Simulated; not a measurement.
Geometry relaxation, with input and output: Se

- system: Se (P3₁21, 3 atoms in the cell)
- method: DFT PBE, scalar-relativistic, plane waves, PAW, no spin polarisation

Figures and captions count atoms from 1; the log counts them from 0 in places.

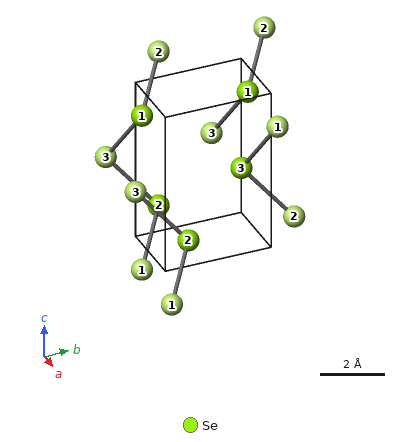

**Figure 1.** The structure as given in the input (ball-and-stick view of the cell of the calculation, seen slightly off an axis; neighbours outside the cell are drawn fainter; atoms are numbered from 1 in the order of the input). Near neighbours in the crystal (not all of them lie inside the picture): Se has 2 Se at 2.40 Å.

**Input file**
```yaml
crystal:
  lattice:
    - [4.5225574369, 0.0, 0.0]
    - [-2.2612787185, 3.9166496305, 0.0]
    - [0.0, 0.0, 5.0447171657]
  atoms:
    - { symbol: Se, position: [0.2187527121, 0.0, 0.8333333333] }
    - { symbol: Se, position: [0.0, 0.2187527121, 0.1666666667] }
    - { symbol: Se, position: [0.7812472879, 0.7812472879, 0.5] }
basis:
  ecutwfc: 420
  ecutrho_ratio: 4
kpoints:
  mp_grid: { grid: [10, 10, 8] }
hamiltonian:
  xc: pbe
scf:
  occupations: { method: gaussian, width: 0.05 }
output:
  forces: true
  stress: true
  eigenvalues: true
relax:
  f_tol: 0.01
  max_steps: 30
  cell: { stress_tol: 0.04 }
```

Machine: 8 threads of AMD EPYC (Zen 5), 32 GiB of memory available, shared host.

Launch command:
```bash
dft run input.yaml --threads 8 --pin off --max-ram 15360MiB --backend cpu --events-out ev --progress --plain --runs-dir out
```

**Log**
```
Engine: dft, x86_64-unknown-linux-gnu
Pseudopotentials: kind: paw
Pseudopotential: Se, paw, valence charge 16, recommended cutoff 420 eV (normal), Se.paw
Functional definition: PBE
  parameter kappa = 0.804
  parameter beta = 0.06672455060314922
  exchange = pbe_x(kappa = kappa, mu = beta*pi^2/3)
  correlation = pbe_c(beta = beta)
Crystal: 3 atoms, lattice volume = 89.358 Å³
Basis set: ecut = 420 eV, 1787 PW (Γ), exchange–correlation on 64×64×72 points (8 copies of the dense FFT grid, shifted against one another)
Bands: 29, of which v1, the nominal top of the filled ones, is band 24 counted from 1 (23 counted from 0)
Symmetry: 6 space group operations
Space group: P3121 (ITA 152), of the structure as read, at distance tolerance 4.5e-5 Å
k-points: 94 of 800 (time reversal used)
Non-local potential: Se, projectors of the file, l = 0: 2, l = 1: 2, l = 2: 3, l = 3: 1
PAW form: soft (Blöchl's): semilocal exchange-correlation on the pseudo side does not see the compensation charge
PAW one-centre angular grid: Se, 590 points (default); XC on 64 Gauss nodes
Initial density: superposition of atomic densities (neutral atoms: chi_scale 0, normalization atom), corrected by the library's trained network
Initial wavefunctions: pseudopotential atomic-orbital guess
Functional: x = pbe(κ = 0.804, μ = 0.2195149727645171), c = pbe(β = 0.06672455060314922)
SCF iter   1: F=—  HF=-16407.236569 eV  |F-HF|=—  |Δ(HF+E_count)|=         —  Δρ=1.06e-3  dr2=5.68e-4  ethr=1.77e-3  ⟨swp⟩=6.1  Hψ=11596  notcnv=0
preconditioner: auto → Resta (q_TF=auto, 2.460 Å⁻¹)  ε∞=3.7  [insulator: Δε(μ)=1.103 eV  Ē_g=10.224 eV  σ=0.050 eV  W_gap=1.00  n_scr=20 (ndim 8)  ℏωp=16.7 eV  f_vac=0.133  D(μ)=0.00/eV (n_scr^D=0)  ε∞_Penn≈3.7]
SCF iter   2: F=—  HF=-16407.237275 eV  |F-HF|=—  |Δ(HF+E_count)|=   7.06e-4  Δρ=6.65e-4  dr2=2.38e-4  ethr=1.18e-6  ⟨swp⟩=2.0  Hψ=5735  notcnv=0
SCF iter   3: F=—  HF=-16407.237617 eV  |F-HF|=—  |Δ(HF+E_count)|=   3.42e-4  Δρ=2.84e-4  dr2=4.71e-5  ethr=4.95e-7  ⟨swp⟩=3.0  Hψ=4888  notcnv=0
SCF iter   4: F=—  HF=-16407.237711 eV  |F-HF|=—  |Δ(HF+E_count)|=   9.34e-5  Δρ=5.74e-5  dr2=2.53e-6  ethr=9.81e-8  ⟨swp⟩=2.0  Hψ=3478  notcnv=0
SCF iter   5: F=—  HF=-16407.237713 eV  |F-HF|=—  |Δ(HF+E_count)|=   2.03e-6  Δρ=1.17e-5  dr2=1.79e-7  ethr=5.27e-9  ⟨swp⟩=2.0  Hψ=4888  notcnv=0
SCF iter   6: F=-16407.237713 eV  HF=-16407.237713 eV  |F-HF|=1.35e-8  |Δ(HF+E_count)|=   2.50e-7  Δρ=2.88e-6  dr2=9.49e-9  ethr=2.08e-10  ⟨swp⟩=7.7  Hψ=12285  notcnv=0
SCF 1 converged in 6 iterations: F = -16407.237713 eV  dr2 = 9.49e-9
  greatest PAW one-centre occupation: 1.000 electrons in one spin orbital (limit 2), on the Se atom at site 1 (counted from 0), in its partial waves of l = 2
relax step   1: F+E_penalty+E_count = -16407.23771311 eV  Δ(F+E_penalty+E_count) = +0.000e0 eV  max|allowed force component| = 5.173e-5 eV/Å  Δτ_max = 0.0000 Å  P = +0.006 GPa  Ω = 89.358 Å³  (6 SCF iters, dr2 threshold 1.00e-7 eV, accepted)
Initial density: handed on by an earlier stage of this run
Initial wavefunctions: pseudopotential atomic-orbital guess (no wavefunctions were taken with the density)
iter 1 solved again at ethr=2.56e-7 eV; its pass at ethr=3.10e-3 eV (dr2=1.23e-4 eV) is discarded
SCF iter   1: F=—  HF=-16407.237733 eV  |F-HF|=—  |Δ(HF+E_count)|=         —  Δρ=2.95e-6  dr2=9.57e-9  ethr=2.56e-7  ⟨swp⟩=2.6  Hψ=17428  notcnv=0
eigensolver tolerance schedule: the retry pair's looser diagonalisation over-reported the residual by 12842.39 of it (diagonalisation noise at an unbounded share of the residual, at the tolerance the schedule requests for it); recorded, not acted on — ethr = c·dr2/N_el stays at c = 1.0e-1
preconditioner: auto → Resta (q_TF=auto, 2.460 Å⁻¹)  ε∞=3.7  [insulator: Δε(μ)=1.112 eV  Ē_g=10.218 eV  σ=0.050 eV  W_gap=1.00  n_scr=20 (ndim 8)  ℏωp=16.7 eV  f_vac=0.133  D(μ)=0.00/eV (n_scr^D=0)  ε∞_Penn≈3.7]
SCF iter   2: F=—  HF=-16407.237713 eV  |F-HF|=—  |Δ(HF+E_count)|=   2.01e-5  Δρ=2.11e-6  dr2=5.33e-9  ethr=1.99e-11  ⟨swp⟩=3.0  Hψ=6779  notcnv=0
SCF iter   3: F=—  HF=-16407.237713 eV  |F-HF|=—  |Δ(HF+E_count)|=   6.45e-9  Δρ=1.10e-6  dr2=1.45e-9  ethr=1.11e-11  ⟨swp⟩=2.4  Hψ=4928  notcnv=0
SCF iter   4: F=—  HF=-16407.237713 eV  |F-HF|=—  |Δ(HF+E_count)|=   3.02e-9  Δρ=3.58e-7  dr2=1.64e-10  ethr=3.02e-12  ⟨swp⟩=2.0  Hψ=4982  notcnv=0
SCF iter   5: F=—  HF=-16407.237713 eV  |F-HF|=—  |Δ(HF+E_count)|=  1.67e-10  Δρ=1.94e-7  dr2=3.35e-11  ethr=1.00e-12  ⟨swp⟩=2.0  Hψ=4982  notcnv=0
SCF iter   6: F=-16407.237713 eV  HF=-16407.237713 eV  |F-HF|=1.46e-11  |Δ(HF+E_count)|=    0.00e0  Δρ=8.08e-8  dr2=6.40e-12  ethr=1.00e-12  ⟨swp⟩=5.0  Hψ=12126  notcnv=0
SCF 2 converged in 6 iterations: F = -16407.237713 eV  dr2 = 6.40e-12
  greatest PAW one-centre occupation: 1.000 electrons in one spin orbital (limit 2), on the Se atom at site 0 (counted from 0), in its partial waves of l = 2
relax step   2: F+E_penalty+E_count = -16407.23771312 eV  Δ(F+E_penalty+E_count) = -4.813e-9 eV  max|allowed force component| = 3.476e-5 eV/Å  Δτ_max = 0.0000 Å  P = +0.006 GPa  Ω = 89.358 Å³  stress off target by 9.35e-3 GPa  SCF on the basis re-selected at this cell (its energy is not comparable with the rows above)  (6 SCF iters)
```

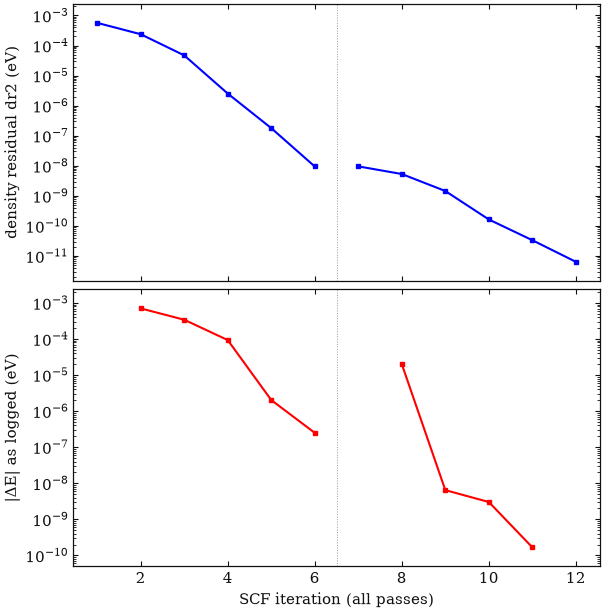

**Figure 2.** Convergence of the self-consistent field: density residual dr2 and size of the energy change against the SCF iteration. The dotted lines part the SCF passes of the relaxation: geometry steps, rejected trials and re-solves on a re-selected basis. The passes take 6 and 6 iterations.

```
basis re-selected at this cell: Δ(F+E_penalty+E_count) = -4.813e-9 eV, ΔP = -0.000 GPa vs the last step (what re-selecting the basis moved, of the pressure what is left beyond the Pulay correction that the steps carried, after the strain that the cell walked since its last selection, with what the two solves' SCF thresholds leave and, on support functions, any second-order correction that the steps lacked; it is no measure of the basis error at this ecutwfc). This SCF's stress stands 9.35e-3 GPa from its target on what of the cell is left free (relax.cell.stress_tol is 4.00e-2 GPa) and its largest allowed force component is 3.48e-5 eV/Å (relax.f_tol is 1.00e-2 eV/Å): within both
SCF converged after 6 iterations
Free energy (F): -16407.237713 eV
Harris-Foulkes:  -16407.237713 eV  (|F-HF|=1.46e-11)
Internal energy: -16407.237713 eV  (E = F + TS)
E sigma→0 (E₀):  -16407.237713 eV
Fermi energy:    6.241820 eV
--- Per-component energies (eV) ---
  E_band       = -1274.293554
  E_kinetic    = 350.219817
  E_local      = -8060.439060  (includes V_loc(G=0)·N_el)
  E_nonlocal   = -1783.254789
  E_hartree    = 3928.857360
  E_xc         = -310.046872
  E_vxc        = -290.922385  (∫ρ·V_xc dr)
  E_paw        = -5736.079175  (= ΣΔE_a)
  E_vpaw       = 652.389833  (= ΣTr[D̂ρ^β])
  E_aug_tail   = -0.001784  (compensation charges beyond the density's cutoff)
  E_ewald      = -4796.493210
  E_smearing   = -0.000000  (= −TS)
  E_closure    = 0.000000  (closes the sum)
  Σ components = -16407.237713   (vs F -16407.237713, Δ=0.00e0)
--- Forces (eV/Å), atoms counted from 1 ---
  atom   1  Se     0.00003476     0.00000000     0.00000000
  atom   2  Se    -0.00001738     0.00003010    -0.00000000
  atom   3  Se    -0.00001738    -0.00003010     0.00000000
  max |Σ_I F_I| component: 4.16e-17 eV/Å
--- Stress (GPa, compression-positive) ---
        0.009346       0.000000      -0.000000
        0.000000       0.009346       0.000000
       -0.000000       0.000000       0.000185
  P = ⅓ Tr σ = 0.0063 GPa (0.063 kbar)
--- Band table (eV; the first three rows and the last of 94) ---
  k-point 0: bands = ["-42.4147", "-42.4147", "-42.3816", "-42.3757", "-42.3757", "-42.3335", "-42.1943", "-42.1894", "-42.1894", "-42.1435", "-42.1435", "-42.1404", "-42.1102", "-42.0865", "-42.0865", "-9.6838", "-5.8703", "-5.8703", "1.9598", "1.9598", "2.2651", "3.8427", "3.8427", "5.3785", "7.6215", "7.6215", "7.9840", "11.5724", "12.3549"]
  k-point 1: bands = ["-42.4216", "-42.4069", "-42.3820", "-42.3783", "-42.3722", "-42.3350", "-42.1942", "-42.1905", "-42.1884", "-42.1442", "-42.1428", "-42.1404", "-42.1095", "-42.0894", "-42.0842", "-9.6141", "-6.6275", "-5.1379", "1.7030", "2.1391", "2.2954", "3.8649", "3.9926", "5.2640", "7.4962", "7.5285", "7.8440", "11.9249", "12.3859"]
  k-point 2: bands = ["-42.4270", "-42.3993", "-42.3831", "-42.3801", "-42.3674", "-42.3394", "-42.1940", "-42.1915", "-42.1875", "-42.1448", "-42.1422", "-42.1406", "-42.1074", "-42.0928", "-42.0826", "-9.4067", "-7.3586", "-4.4991", "1.3953", "2.2756", "2.3712", "3.9971", "4.2878", "4.9765", "7.2764", "7.2850", "7.5475", "12.6728", "12.7854"]
  k-point 93: bands = ["-42.4316", "-42.3881", "-42.3881", "-42.3815", "-42.3536", "-42.3536", "-42.1931", "-42.1931", "-42.1866", "-42.1455", "-42.1410", "-42.1410", "-42.1011", "-42.1010", "-42.0804", "-8.3187", "-8.2899", "-4.7122", "0.3444", "1.2169", "1.2695", "4.8041", "5.3232", "5.4767", "6.7984", "8.3620", "8.4858", "12.2994", "13.5117"]
--- Relaxed structure (1 steps of the walk, 1 accepted, 1 SCFs on fresh bases) ---
  F+E_penalty+E_count = -16407.23771312 eV   max|allowed force component| = 3.476e-5 eV/Å   (the final SCF, on the basis selected at the relaxed cell)
  cell:  # Å, volume = 89.3585 Å³
    - [4.522557436940623, 2.8867360407365324e-11, 0.0]
    - [-2.2612787184953116, 3.9166496304503853, 0.0]
    - [0.0, 0.0, 5.0447171657]
  atoms:
    - { symbol: Se, position: [0.2187527121, 2.0194839173657902e-28, 0.8333333333333334] }
    - { symbol: Se, position: [-1.3877787807814457e-17, 0.2187527121, 0.16666666666666669] }
    - { symbol: Se, position: [0.7812472878999999, 0.7812472879, 0.5] }
```

**Trajectory as extended XYZ (Å, eV, eV/Å), 2 frames, from step=1 to step=2**
```
3
Lattice="4.5226 0.0000 0.0000 -2.2613 3.9167 0.0000 0.0000 0.0000 5.0447" Properties=species:S:1:pos:R:3:forces:R:3 step=1 energy=-16407.23771 pressure_GPa=0.01
Se    0.9893    0.0000    4.2039    0.0001   0.0000   0.0000
Se   -0.4947    0.8568    0.8408    0.0000   0.0000   0.0000
Se    1.7666    3.0599    2.5224    0.0000   0.0000   0.0000
3
Lattice="4.5226 0.0000 0.0000 -2.2613 3.9167 0.0000 0.0000 0.0000 5.0447" Properties=species:S:1:pos:R:3:forces:R:3 step=2 energy=-16407.23771 pressure_GPa=0.01
Se    0.9893    0.0000    4.2039    0.0000   0.0000   0.0000
Se   -0.4947    0.8568    0.8408    0.0000   0.0000   0.0000
Se    1.7666    3.0599    2.5224    0.0000   0.0000   0.0000
```

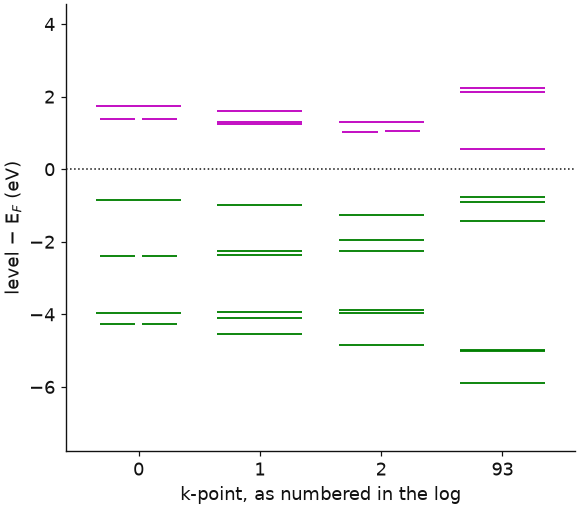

**Figure 3.** Kohn–Sham levels near the Fermi level (dotted) at the few k-points that the log prints; levels within 0.02 eV of each other stand side by side. Among these points the highest filled and lowest empty levels are 1.32 eV apart; the gap on the full mesh, 1.11 eV, has an edge at a point that isn't printed.

**Key numbers**

```json
{"quantity": "outcome", "value": "converged"}
{"quantity": "space group (tolerance 0.01 Å)", "value": "P3₁21 (152)"}
{"quantity": "electrons treated", "value": "48"}
{"quantity": "free energy", "value": "−16407.2377 eV"}
{"quantity": "Fermi energy", "value": "6.242 eV"}
{"quantity": "gap on the k-point mesh", "value": "1.11 eV"}
{"quantity": "pressure", "value": "0.01 GPa"}
{"quantity": "final volume", "value": "89.36 Å³"}
{"quantity": "largest force (length of the vector) at the end", "value": "under 0.001 eV/Å"}
{"quantity": "final cell", "value": "a = 4.523 Å, b = 4.523 Å, c = 5.045 Å, α = 90.00°, β = 90.00°, γ = 120.00°"}
{"quantity": "wall time", "value": "1.9 s (CPU time 13 s)"}
{"quantity": "peak memory", "value": "0.62 GiB"}
```
